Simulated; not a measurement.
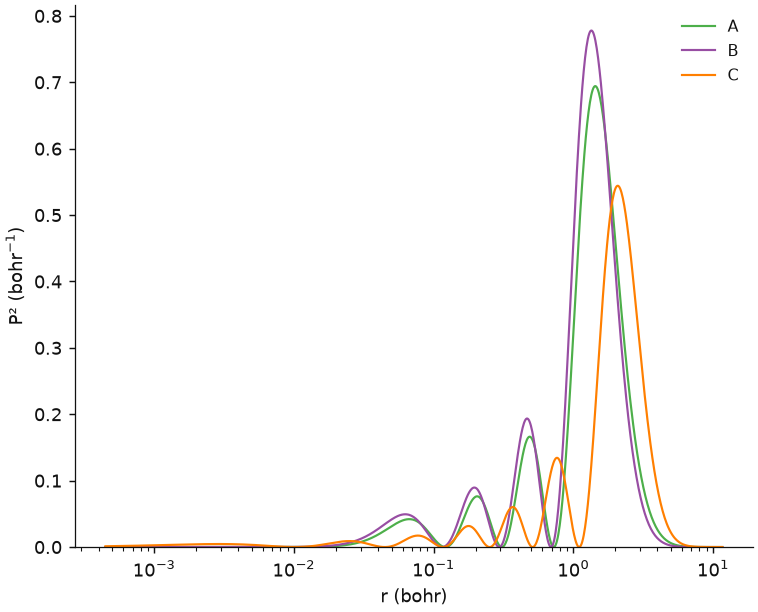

System: atomic copernicium (Cn), configuration [Rn] 5f14 6d10 7s2. Level of theory: Dirac Kohn-Sham, BLYP, spin-unpolarised, spherical densities, finite nucleus. Computed with the in-house radial solver.

```
Z 112
configuration [Rn] 5f14 6d10 7s2 7p0 6f0
relativity Dirac
functional b88,lyp
spin unpolarised
j_filling energy
nucleus finite rms 6.0716 fm
c 137.035999084
```

The plot shows the radial probability densities P² (large components) of 6d5/2, 7s and 6d3/2.

Which curve belongs to which orbital?

A is 6d5/2; B is 6d3/2; C is 7s. 6d3/2: outer maximum at 1.35 bohr, ⟨r⟩ = 1.67 bohr, 3 nodes, eigenvalue −10.0 eV; 6d5/2: outer maximum at 1.44 bohr, ⟨r⟩ = 1.83 bohr, 3 nodes, eigenvalue −6.84 eV; 7s: outer maximum at 2.08 bohr, ⟨r⟩ = 2.48 bohr, 6 nodes, eigenvalue −9.23 eV.

Cost: the run behind this took 0.19 s of wall time on one thread (processor not recorded).
